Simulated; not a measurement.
# Where in k electrons pass: Ni(111) / one layer of Zn(0001) / Ni(111)

Electrons pass Ni(111) / one layer of Zn(0001) / Ni(111) along the stacking direction (PBE). Each point is one wave vector in the plane, which is kept on the way through; each spin is counted by itself, at 0.01 eV from the Fermi level. The mesh has 34 × 34 points. All parts share one lattice in the plane, so those that would have another are stretched or squeezed there. The atoms stand where they were built, without relaxation.

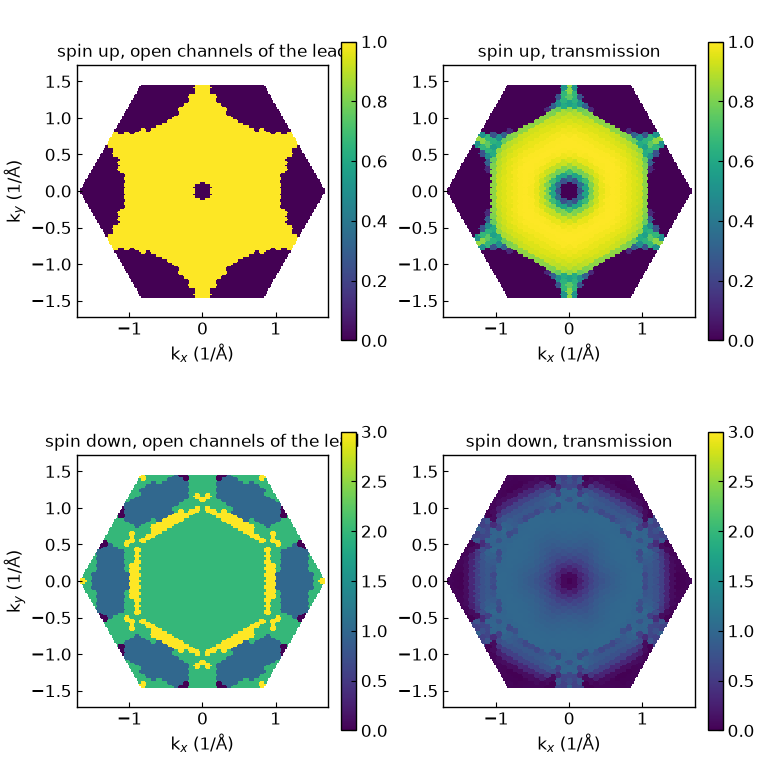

Averaged over the zone for spin up the lead offers 0.63 channels a cell and 0.53 passes, 85 %. Over 37 % of the zone the lead has no channel at this energy, so nothing can pass there. Averaged over the zone for spin down the lead offers 1.77 channels a cell and 0.67 passes, 38 %.

Values given without a source come from calculations.

Cost of the run (SCF and transmission, PBE, spin-polarised, ZnNi8, 9 atoms, k-mesh 17×17×2, cutoff 420 eV): 3.1 min of wall time on 4 threads of Arm Neoverse V2, shared host.
